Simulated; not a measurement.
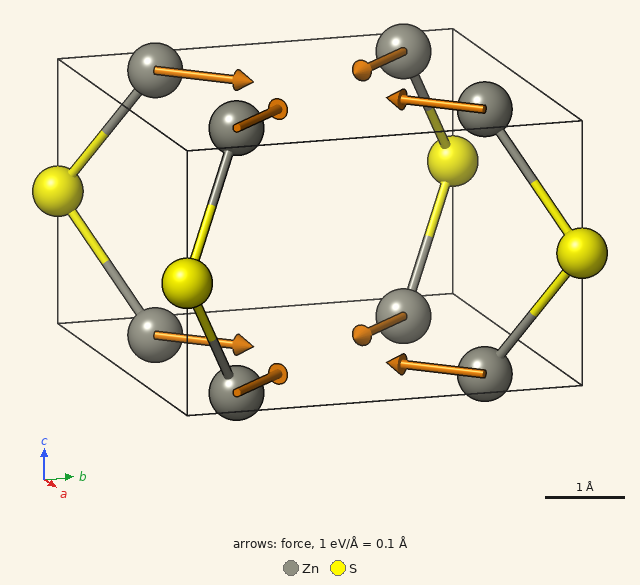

Starting geometry of solid Zn4S (a generated structure, set up in P4/mmm) (coarse preliminary run) with the computed forces as orange arrows. Style: ball-and-stick. Shown: the cell of the calculation, slightly off an axis.

Level of theory: DFT PBE, scalar-relativistic, plane waves, PAW.

Input file:
```yaml
crystal:
  lattice:
    - [5.26227301, 0.0, 0.0]
    - [0.0, 5.26227301, 0.0]
    - [0.0, 0.0, 3.4480279]
  atoms:
    - { symbol: Zn, position: [0.81428483, 0.81428483, 0.0] }
    - { symbol: Zn, position: [0.18571517, 0.18571517, 0.0] }
    - { symbol: Zn, position: [0.18571517, 0.81428483, 0.0] }
    - { symbol: Zn, position: [0.81428483, 0.18571517, 0.0] }
    - { symbol: S, position: [0.0, 0.0, 0.5] }
basis:
  ecutwfc: 420
kpoints:
  mp_grid: { grid: [4, 4, 6] }
hamiltonian:
  xc: pbe
scf:
  occupations: { method: gaussian, width: 0.1 }
  lower_state_search: "off"
output:
  forces: true
  stress: true
  eigenvalues: true
relax:
  adjacent_minimum: "off"
  f_tol: 0.04
  max_steps: 70
  cell: { stress_tol: 0.4 }
```

Launched with:
```bash
dft run input.yaml --threads 1 --pin off --max-ram 2560MiB --backend cpu --events-out ev --progress --plain --runs-dir out
```

What follows when this structure is relaxed?

It isn't relaxed: the largest force vector, on Zn atoms, is 14.10 eV/Å. The atoms end up moving mostly along the starting forces (cosine between the two patterns 1.00). Over 7 accepted moves (8 points after the start) the energy falls by 2228 meV per atom. Largest force component: 10 eV/Å at the start, 0.0012 eV/Å at the end. Pressure: 51.19 GPa at the start and −0.04 GPa at the end. At 1 point the geometry stayed and the basis and grid were re-selected for the new cell (energy shift of 0.2 meV per atom at most each time). The largest moves relative to the cell, 0.60 Å, are those of Zn1, Zn2, Zn3 and Zn4. Zn2 goes along [1 1 0]. S stays in place. The volume changes by +2.7 %, with a = b 5.262 → 5.366 Å (+2.0 %), c 3.448 → 3.405 Å (−1.2 %). Near-neighbour distances that change, for instance: Zn1–Zn3 1.955 → 2.834 Å, Zn1–S5 2.210 → 2.630 Å. Near contacts open: Zn1–Zn3 (1.95 → 2.83 Å), Zn1–Zn4 (1.95 → 2.83 Å), Zn2–Zn3 (1.95 → 2.83 Å), Zn2–Zn4 (1.95 → 2.83 Å). Bond angles that change, for instance: S5–Zn4–S5 102.6° → 80.7°. The space group stays P4/mmm (No. 123). Cost: 59 s on 1 thread of Intel(R) Xeon(R) Processor @ 2.70GHz, with other jobs on the host, peak memory 0.41 GiB.
